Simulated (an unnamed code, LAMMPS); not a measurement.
# Gaps and forces of glassy 75Sc2O3-25SiO2 (mol %) (72 atoms) up the ladder of functionals, part 3 of 3

What does exact exchange change in glassy 75Sc2O3-25SiO2 (mol %) (72 atoms)?

unnamed code; Kohn-Sham DFT, PBE, PAW (set soft_2), plane waves.

The cell: 24 Sc, 4 Si and 44 O. The quench rate of 5 K/ps far exceeds what a furnace or splat quench reaches. The starting topology of bonds comes from the classical model. Only the Γ point is sampled, in a cell whose shortest periodic width is 10 Å.

So far. Step 6 (Functional LDA): Forces differ from the reference by 109 meV/Å r.m.s., 11 % of their size; the pressure by -9.3 GPa and the gap by -0.10 eV. Step 7 (Functional PBE0): Forces differ from the reference by 123 meV/Å r.m.s., 12 % of their size; the pressure by -4.1 GPa and the gap by +2.4 eV. It took 4.5 min and 22 cycles; the reference's time can't be set against it, since the two runs asked for unlike analyses.

## (8) Functional PBEsol

PBEsol restores the gradient expansion of exchange for slowly varying densities and usually gives shorter bonds in solids than PBE.

This step: Kohn-Sham DFT, PBEsol, PAW (set soft_2), plane waves (unnamed code).

File input.yaml:

```yaml
crystal:
  lattice:
    - [9.73579, 0.0, 0.0]
    - [0.0, 9.73579, 0.0]
    - [0.0, 0.0, 9.73579]
  atoms:
    [... the 72 atom lines of step 3 ...]
kpoints:
  mp_grid: { grid: [1, 1, 1] }
hamiltonian:
  xc: pbesol
scf:
  occupations: { method: fixed }
output:
  forces: true
  stress: true
  populations: true
  dos:
    method: { smearing: { sigma: 0.08 } }
    de: 0.1
    projected: { site_lists: { O: [O], Sc: [Sc], Si: [Si] } }
  eigenvalues: true
```

Command:

```console
> dft run input.yaml --threads 4 --pin off --max-ram 8192MiB --backend cpu --events-out ev --progress --plain --runs-dir out
```

Numbers of over 12 decimals in the logs are rounded to 6 here.

The log of the run:

```text
[...]
Crystal: 72 atoms, lattice volume = 922.813 Å³
Basis set: ecut = 420 eV, 17941 PW (Γ), exchange–correlation on 144×144×144 points (8 copies of the dense FFT grid, shifted against one another)
Bands: 344, of which v1, the nominal top of the filled ones, is band 272 counted from 1 (271 counted from 0)
Symmetry: 1 space group operations
[...]
k-points: 1
[...]
SCF iter   1: F=—  HF=-77960.699847 eV  |F-HF|=—  |Δ(HF+E_count)|=         —  Δρ=1.44e-2  dr2=1.67e0  ethr=1.77e-3  ⟨swp⟩=4.0  Hψ=1111  notcnv=0  defer=69
[...]
SCF iter   9: F=—  HF=-77960.304517 eV  |F-HF|=—  |Δ(HF+E_count)|=   5.60e-7  Δρ=7.58e-6  dr2=5.51e-7  ethr=1.13e-9  ⟨swp⟩=2.0  Hψ=426  notcnv=0  defer=64
SCF iter  10: F=-77960.304517 eV  HF=-77960.304517 eV  |F-HF|=6.35e-8  |Δ(HF+E_count)|=   2.21e-7  Δρ=3.23e-6  dr2=9.92e-8  ethr=1.84e-11  ⟨swp⟩=13.0  Hψ=1769  notcnv=0
SCF 1 converged in 10 iterations: F = -77960.304517 eV  dr2 = 9.92e-8
[...]
SCF converged after 10 iterations
Free energy (F): -77960.304517 eV
[...]
Internal energy: -77960.304517 eV  (E = F + TS)
E sigma→0 (E₀):  -77960.304517 eV
Fermi energy:    6.889773 eV
[...]
Σ components = -77960.304517   (vs F -77960.304517, Δ=0.00e0)
--- Forces (eV/Å), atoms counted from 1 ---
  atom   1  Sc     0.22525307     0.03796250     0.05397163
  atom   2  Sc     0.28486672    -1.07517601    -0.24780338
  atom   3  Sc     0.71735073     1.27840346     0.11262584
  atom   4  Sc     1.41112263    -0.49713659    -0.04949074
[...]
atom  72  O     -0.56758503     0.14208247    -0.14122703
  max |Σ_I F_I| component: 2.28e-4 eV/Å
--- Stress (GPa, compression-positive) ---
       -6.469309       1.887213       3.126337
        1.887213      -6.413079      -1.979546
        3.126338      -1.979546      -3.630477
  P = ⅓ Tr σ = -5.5043 GPa (-55.043 kbar)
--- Band table (eV) ---
[...]
--- Löwdin populations: 72 sites ---
  site symbol       q [e]
     0     Sc      9.7402
     1     Sc      9.8704
     2     Sc      9.6966
[...]
71      O      6.7034
  spilling = 0.004881 (of n_electrons = 544.000000)
```

Wall time 14 s (4 threads of Arm Neoverse V1, shared host); peak memory 1.3 GiB; 53 s of CPU time.

Forces differ from the reference by 48 meV/Å r.m.s., 4.7 % of their size; the pressure by -4.6 GPa and the gap by -0.039 eV.

## (9) Functional B3LYP

B3LYP mixes in a fifth of exact exchange at all ranges, with LYP correlation.

This step: Kohn-Sham DFT, B3LYP, PAW (set soft_2), plane waves (unnamed code).

input.yaml: that of step 8 with these lines changed.

```diff
@@ -10,3 +10,3 @@
 hamiltonian:
-  xc: pbesol
+  xc: b3lyp
 scf:
```

The log of the run:

```text
[...]
Crystal: 72 atoms, lattice volume = 922.813 Å³
Basis set: ecut = 420 eV, 17941 PW (Γ), exchange–correlation on 144×144×144 points (8 copies of the dense FFT grid, shifted against one another)
Bands: 344, of which v1, the nominal top of the filled ones, is band 272 counted from 1 (271 counted from 0)
Symmetry: 1 space group operations
[...]
k-points: 1
[...]
SCF iter   1: F=—  HF=-79121.033420 eV  |F-HF|=—  |Δ(HF+E_count)|=         —  Δρ=1.65e-2  dr2=1.83e0  ethr=1.77e-3  ⟨swp⟩=7.0  Hψ=1498  notcnv=0
[...]
SCF iter   5: F=—  HF=-79120.595765 eV  |F-HF|=—  |Δ(HF+E_count)|=   1.60e-4  Δρ=4.68e-4  dr2=1.08e-3  ethr=1.21e-6  ⟨swp⟩=3.0  Hψ=925  notcnv=0
SCF iter   6: F=-79120.596117 eV  HF=-79120.596096 eV  |F-HF|=2.13e-5  |Δ(HF+E_count)|=   3.31e-4  Δρ=2.19e-4  dr2=2.41e-4  ethr=1.98e-7  ⟨swp⟩=3.0  Hψ=870  notcnv=0
SCF 1 stopped early in 6 iterations: F = -79120.596117 eV  dr2 = 2.41e-4
[...]
Frozen-core exchange: fock
SCF iter   1: F=—  HF=-79152.703702 eV  |F-HF|=—  |Δ(HF+E_count)|=         —  Δρ=1.44e-2  dr2=3.07e0  ethr=4.43e-7  ⟨swp⟩=9.0  Hψ=2178  notcnv=0
[...]
SCF iter   6: F=—  HF=-79152.039463 eV  |F-HF|=—  |Δ(HF+E_count)|=   5.26e-3  Δρ=3.67e-4  dr2=1.24e-3  ethr=2.65e-7  ⟨swp⟩=5.0  Hψ=1072  notcnv=0
SCF iter   7: F=-79152.039061 eV  HF=-79152.039071 eV  |F-HF|=9.91e-6  |Δ(HF+E_count)|=   3.92e-4  Δρ=6.09e-5  dr2=3.36e-5  ethr=2.25e-7  ⟨swp⟩=3.0  Hψ=851  notcnv=0
SCF 2 stopped early in 7 iterations: F = -79152.039061 eV  dr2 = 3.36e-5
[...]
hybrid outer 1: dexx = +3.613e-1 eV, tail = 2.90e-4 eV
Frozen-core exchange: fock
SCF iter   1: F=—  HF=-79152.038575 eV  |F-HF|=—  |Δ(HF+E_count)|=         —  Δρ=1.08e-4  dr2=1.04e-4  ethr=2.66e-7  ⟨swp⟩=5.0  Hψ=909  notcnv=0
[...]
SCF iter   7: F=—  HF=-79152.038563 eV  |F-HF|=—  |Δ(HF+E_count)|=   6.60e-7  Δρ=2.55e-6  dr2=5.32e-8  ethr=7.39e-12 (applied; sched 1.00e-12)  ⟨swp⟩=10.0  Hψ=1291  notcnv=0
SCF iter   8: F=-79152.038563 eV  HF=-79152.038563 eV  |F-HF|=4.22e-10  |Δ(HF+E_count)|=   1.64e-8  Δρ=6.14e-7  dr2=8.00e-9  ethr=4.22e-12 (applied; sched 1.00e-12)  ⟨swp⟩=4.0  Hψ=942  notcnv=0
SCF 3 converged in 8 iterations: F = -79152.038563 eV  dr2 = 8.00e-9
[...]
Free energy (F): -79152.038564 eV
Frozen-core exchange: fock
[...]
Internal energy: -79152.038564 eV  (E = F + TS)
E sigma→0 (E₀):  -79152.038564 eV
Fermi energy:    6.047977 eV
[...]
Σ components = -79152.038564   (vs F -79152.038564, Δ=1.46e-11)
--- Forces (eV/Å), atoms counted from 1 ---
  atom   1  Sc     0.13961071    -0.03509022     0.09766185
  atom   2  Sc     0.39533138    -1.24656763    -0.30319088
  atom   3  Sc     0.69905806     1.37749161     0.00578505
  atom   4  Sc     1.57635022    -0.60702756    -0.03836383
[...]
atom  72  O     -0.62548693     0.12416643    -0.14902503
  max |Σ_I F_I| component: 3.14e-4 eV/Å
--- Stress (GPa, compression-positive) ---
       -2.887566       2.024936       3.330342
        2.024937      -2.800198      -2.070949
        3.330339      -2.070951       0.215208
  P = ⅓ Tr σ = -1.8242 GPa (-18.242 kbar)
--- Band table (eV) ---
[...]
--- Löwdin populations: 72 sites ---
  site symbol       q [e]
     0     Sc      9.5929
     1     Sc      9.7253
     2     Sc      9.5447
[...]
71      O      6.7982
  spilling = 0.004947 (of n_electrons = 544.000000)
```

Elapsed: 3.8 min, on 4 threads; peak memory 2.9 GiB.

Forces differ from the reference by 129 meV/Å r.m.s., 13 % of their size; the pressure by -0.96 GPa and the gap by +1.9 eV. It took 3.8 min and 21 cycles; the reference's time can't be set against it, since the two runs asked for unlike analyses.

## (10) What each setting buys

Each row is set against the plane-wave reference (Kohn-Sham DFT, PBE, PAW (set soft_2), plane waves; r.m.s. force component 1.02 eV/Å). Times are for 4 threads of Arm Neoverse V1, shared host. The reference's time includes grids, which some other runs skip.

```csv
run,"Δ force, r.m.s. (meV/Å)",share of r.m.s. force (%),Δ pressure (GPa),Δ gap (eV),cycles,time,host memory (GiB)
reference,-,-,-,-,10,16 s,1.3
functional HSE06,122,12.0,-4.07,1.63,23,4.5 min,2.9
functional r2SCAN (500 eV),99.1,9.75,-3.52,0.430,10,35 s,2.4
functional LDA,109,10.7,-9.30,-0.102,11,14 s,1.2
functional PBE0,123,12.1,-4.14,2.40,22,4.5 min,2.9
functional PBEsol,48.0,4.72,-4.64,-0.0393,10,14 s,1.3
functional B3LYP,129,12.7,-0.956,1.90,21,3.8 min,2.9
```

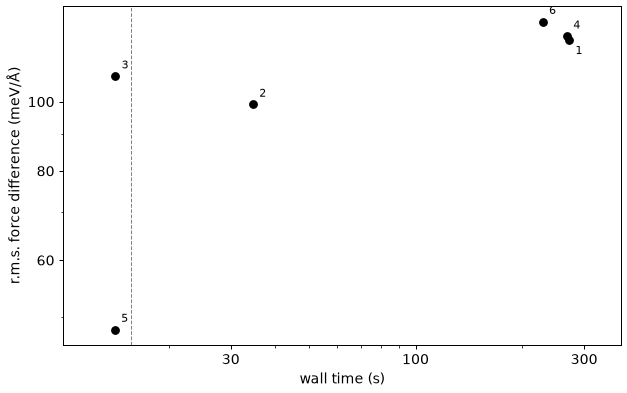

Force difference from the reference against wall time; the dashed line marks the reference's time. Points: 1 functional HSE06; 2 functional r2SCAN (500 eV); 3 functional LDA; 4 functional PBE0; 5 functional PBEsol; 6 functional B3LYP.

## (11) The reference in detail

With the settings judged, the reference run is read for its physics.

Neighbours are counted within 2.76 Å (O-Sc), 2.12 Å (O-Si).

Length of the force by element and coordination:

```csv
element,coordination,atoms,mean length of the force (eV/Å),spread,least,most
O,all,44,1.38,1.13,0.210,5.8
O,2,1,3.57,0,3.57,3.57
O,3,27,1.55,1.29,0.210,5.8
O,4,15,0.938,0.370,0.316,1.63
O,5,1,1.13,0,1.13,1.13
Sc,all,24,1.19,0.519,0.21,2.82
Sc,4,1,1.05,0,1.05,1.05
Sc,5,11,0.970,0.350,0.21,1.43
Sc,6,11,1.42,0.599,0.356,2.82
Sc,7,1,1.05,0,1.05,1.05
Si,all,4,3.11,1.08,1.95,4.53
```

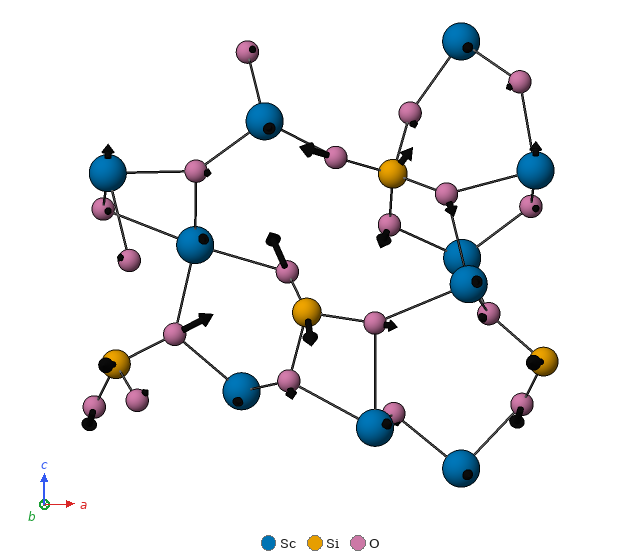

Forces as arrows; the longest in the cell is 5.80 eV/Å. Drawn is a slice 4 Å thick, seen along the normal of the ac plane.

Löwdin charges by element and coordination (they lack the spilled electrons, 0.035 e an atom on average):

```csv
element,coordination,atoms,mean charge (e),spread,least,most
O,all,44,-0.756,0.0328,-0.837,-0.686
O,2,1,-0.811,0,-0.811,-0.811
O,3,27,-0.765,0.0349,-0.837,-0.686
O,4,15,-0.738,0.0164,-0.772,-0.711
O,5,1,-0.746,0,-0.746,-0.746
Sc,all,24,1.22,0.0589,1.09,1.32
Sc,4,1,1.22,0,1.22,1.22
Sc,5,11,1.25,0.0449,1.15,1.32
Sc,6,11,1.18,0.0529,1.09,1.27
Sc,7,1,1.28,0,1.28,1.28
Si,all,4,1.65,0.0062,1.64,1.66
```

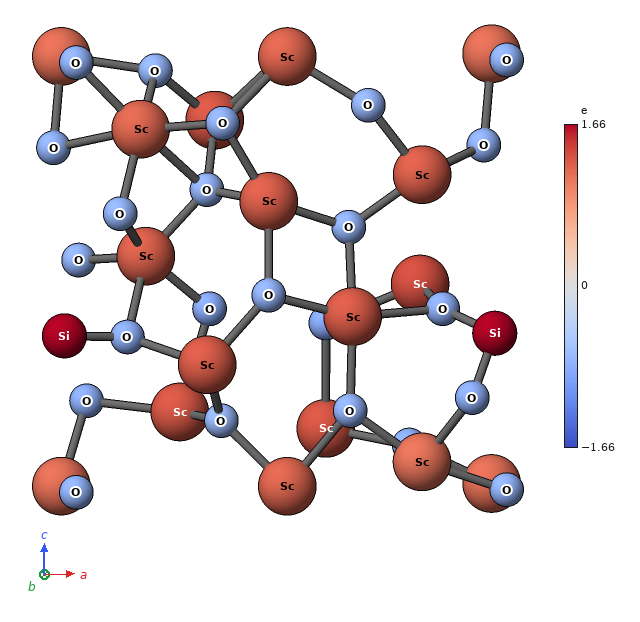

Atoms coloured by Löwdin charge. Drawn is a slice 5 Å thick, seen along the normal of the ac plane.

States in the cell by windows of 1 eV, zero at the Fermi level; the larger projections on atomic orbitals stand beside the total:

```csv
from (eV),to (eV),total,O p,Sc d,O s
-18,-17,16.4,0.1,0.5,13.0
-17,-16,31.8,0.1,2.0,25.9
-16,-15,27.7,0.0,1.9,23.9
-15,-14,4.1,0.0,0.3,3.5
-14,-7,0.0,0.0,0.0,0.0
-7,-6,8.0,5.3,0.4,0.9
-6,-5,1.7,1.3,0.1,0.0
-5,-4,22.3,16.8,1.9,0.6
-4,-3,49.5,38.8,7.4,0.3
-3,-2,66.3,53.6,10.0,0.3
-2,-1,67.7,58.4,7.1,0.3
-1,0,46.5,42.6,2.9,0.2
0,1,2.1,1.9,0.1,0.0
1,3,0.0,0.0,0.0,0.0
3,4,26.4,1.9,22.9,0.3
4,5,65.0,5.0,56.7,0.9
```

The curve was stored every 0.100 eV, coarse against its broadening of 0.08 eV, so these counts are rough.

With fixed occupations the program's Fermi level is the highest filled level; weight inside the gap is the broadening of levels at its edges.

Between -26 and -18 eV lie 39 more states.

The stored curve holds about 383 of the 544 electrons; the rest, give or take the few that broadening carries across the Fermi level, lie in deeper levels below its range.

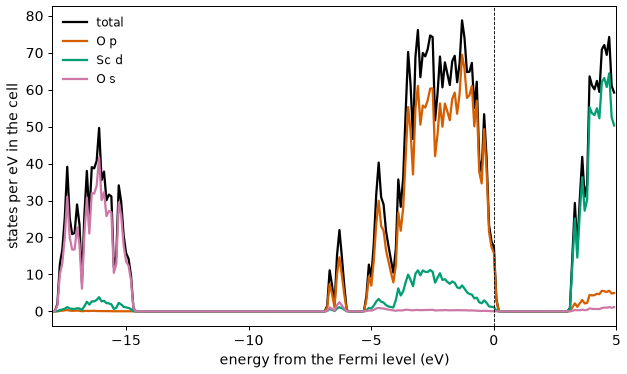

Total and projected density of states, with the broadening of the input.

The levels nearest the highest filled one (over half full), pooled over k-points and spins:

```csv
level less the highest filled one (eV),occupation
-0.361,2
-0.319,2
-0.266,2
-0.214,2
-0.0812,2
0,2
3.26,0
3.29,0
3.37,0
3.52,0
3.56,0
3.58,0
```

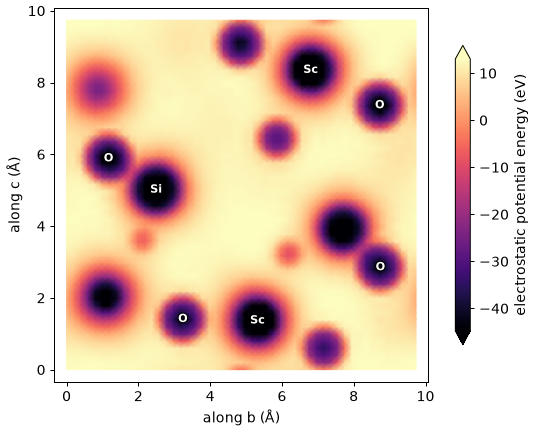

Electrostatic potential energy in the bc plane at fractional x = 0.000, with atoms of Sc and Si and O within 0.2 Å of it. With pseudopotentials it is smooth inside the atoms' cores, unlike the true potential. The map starts off the cell's origin, so that atoms lie inside it.

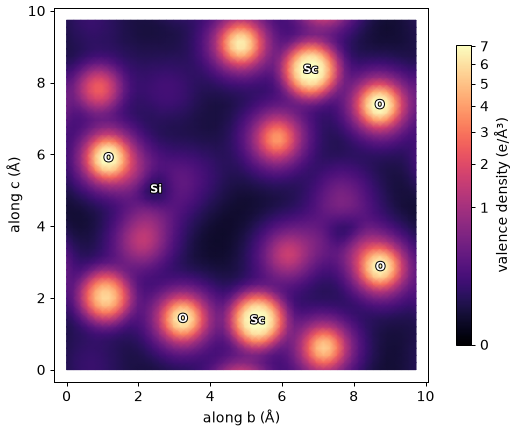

Valence density in the bc plane at fractional x = 0.000, with atoms of Sc and Si and O within 0.2 Å of it. It is the smooth field of the valence electrons, not physical close to the nuclei. The map starts off the cell's origin, so that atoms lie inside it. The colour scale is stretched toward low values.

Mean Löwdin charges: O -0.76, Sc +1.22, Si +1.65 e (they miss 0.47 % of the electrons, so they add up to more than the cell's charge). The largest share in the top eV of filled states is O p (92 % of the projected weight), and in the lowest eV of empty states Sc d (89 % of the projected weight).

## (12) Local order

These statistics describe the geometry on which the runs were made.

Density 3.41 g/cm³, 12.82 Å³ an atom.

Pair distribution functions g(r), in bins of 0.2 Å:

```csv
r (Å),total,O-O,O-Sc,O-Si,Sc-Sc,Sc-Si,Si-Si
1.50,0.47,0.00,0.00,6.95,0.00,0.00,0.00
1.70,0.40,0.00,0.00,5.92,0.00,0.00,0.00
1.90,0.07,0.00,0.18,0.00,0.00,0.00,0.00
2.10,3.16,0.00,7.76,0.00,0.00,0.00,0.00
2.30,0.69,0.00,1.70,0.00,0.00,0.00,0.00
2.50,0.46,0.87,0.33,0.00,0.00,0.00,0.00
2.70,0.73,1.89,0.05,0.00,0.00,0.00,0.00
2.90,1.09,2.56,0.17,0.00,0.60,0.00,0.00
3.10,1.04,1.81,0.32,0.66,1.20,1.58,0.00
3.30,1.27,1.33,0.48,0.38,3.16,5.26,0.00
3.50,1.05,1.02,0.61,1.21,2.38,1.89,0.00
3.70,1.06,0.69,0.96,2.12,2.04,1.13,0.00
3.90,0.91,0.55,1.19,0.55,1.25,0.76,3.06
4.10,0.95,0.79,1.06,1.73,0.98,0.00,0.00
4.30,0.86,0.66,1.12,1.26,0.34,0.82,0.00
4.50,1.13,0.75,1.56,1.65,0.50,1.33,0.00
4.70,1.10,0.78,1.67,0.85,0.28,0.70,4.25
```

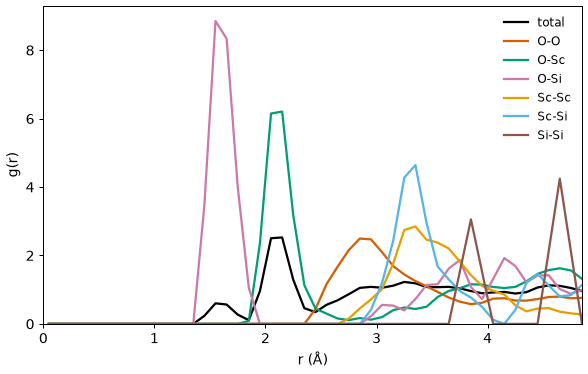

Pair distribution functions, lightly smoothed.

Bonds by pair of elements; cutoffs follow the first minimum of g(r), held within bounds set by covalent radii, and pairs that aren't listed don't count as bonded:

```csv
pair A-B,cutoff (Å),bonds,mean length (Å),spread (Å),shortest (Å),B about A,A about B
O-Sc,2.76,132,2.15,0.125,1.96,3,5.5
O-Si,2.12,16,1.61,0.067,1.50,0.364,4
```

How many atoms have how many bonded neighbours:

```csv
element,mean,2,3,4,5,6,7
O,3.36,1,27,15,1,0,0
Sc,5.5,0,0,1,11,11,1
Si,4,0,0,4,0,0,0
```

By these cutoffs 61 % of O atoms have 3, 46 % of Sc atoms have 5 and as many 6 and all Si atoms have 4 bonded neighbours.

Local excerpt of 15 atoms (numbers count through the whole input) about O41, which has 5 bonded neighbours where the commonest count for O is 3; x, y, z are measured from there.

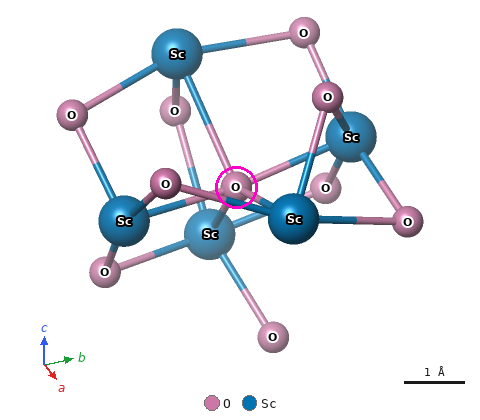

The atoms of the table, within 3.0 Å (arrows a, b, c point along x, y, z); some may hide others; the central atom is ringed.

```csv
atom,x,y,z,distance (Å),bonds,Löwdin charge (e),Fx,Fy,Fz (eV/Å)
O41,0.00,0.00,0.00,0.00,5,-0.75,0.31,-0.97,0.48
Sc2,0.16,-2.09,-0.13,2.10,5,1.15,0.31,-1.13,-0.27
Sc21,-1.34,0.05,-1.64,2.12,6,1.13,0.91,-0.32,-0.53
Sc19,-0.01,2.08,0.53,2.14,6,1.09,-0.57,1.72,1.00
Sc4,2.14,0.19,0.49,2.20,6,1.25,1.47,-0.53,-0.08
Sc8,-1.82,-0.35,1.69,2.51,6,1.21,0.31,-0.17,-0.04
O32,1.07,1.23,2.06,2.62,3,-0.78,-0.13,-1.08,-2.11
O40,-1.22,2.09,-1.12,2.67,4,-0.71,-0.45,0.53,-1.10
O48,1.56,-1.90,1.31,2.79,3,-0.79,-0.34,3.21,-2.23
O52,-0.99,-1.98,-1.76,2.83,3,-0.75,0.20,-0.33,-0.66
O55,-2.86,0.03,-0.06,2.86,4,-0.75,-0.37,0.42,-0.25
O56,0.24,0.57,-2.91,2.97,3,-0.76,0.25,0.88,-0.24
O50,-1.39,-2.42,1.16,3.02,3,-0.73,0.12,-0.08,-0.37
O47,1.92,2.34,-0.13,3.03,4,-0.74,0.70,-1.06,-0.60
O33,-1.65,1.88,1.72,3.03,4,-0.75,-1.19,-0.45,0.13
```

The column of bonds counts only the pairs O-Sc within 2.76 Å, O-Si within 2.12 Å; other neighbours, such as metal atoms beside each other in a compound, aren't counted, and periodic images can show an atom twice.

## (13) Results

| Property | Result |
| --- | --- |
| free energy per atom | -1095.7362 eV/atom |
| pressure | -0.8682 GPa |
| r.m.s. force component | 1.017 eV/Å |
| gap (highest filled to lowest empty level) | 3.26 eV |
| wall time of the 7 DFT runs | 14 min |

**Reading.** In order of size, the gap is 3.16 eV (LDA), 3.22 eV (PBEsol), 3.26 eV (PBE), 3.69 eV (r2SCAN), 4.89 eV (HSE06), 5.16 eV (B3LYP) and 5.65 eV (PBE0). Among the changes of functional, dispersion, potentials or spin set against this reference, functional B3LYP moves the forces most, by 129 meV/Å r.m.s. (13 %). The gap changes by +1.63 eV with HSE06.

Filled and empty levels are parted by 3.26 eV (at Γ alone); a semilocal functional tends to put such gaps too low. In a disordered cell it changes from sample to sample, and tail or defect levels can set it. Counting bonds as in the table, 61 % of O atoms have 3, 46 % of Sc atoms have 5 and as many 6 and all Si atoms have 4 bonded neighbours.

Caveats: The force components of 1.0 eV/Å r.m.s. come partly from thermal motion and partly from the difference between the classical potential and DFT. The pressure of a single frame lacks the kinetic term.

[Logs are printed without paths, hosts, clocks, repeated set-up lines and the standing remarks that a program may print on its own settings, such as how far it seeks lower states.]

[Hosts, paths, dates, database ids (printed as entryN), source tags and the programs' standing remarks are cut or masked in the printed files.]
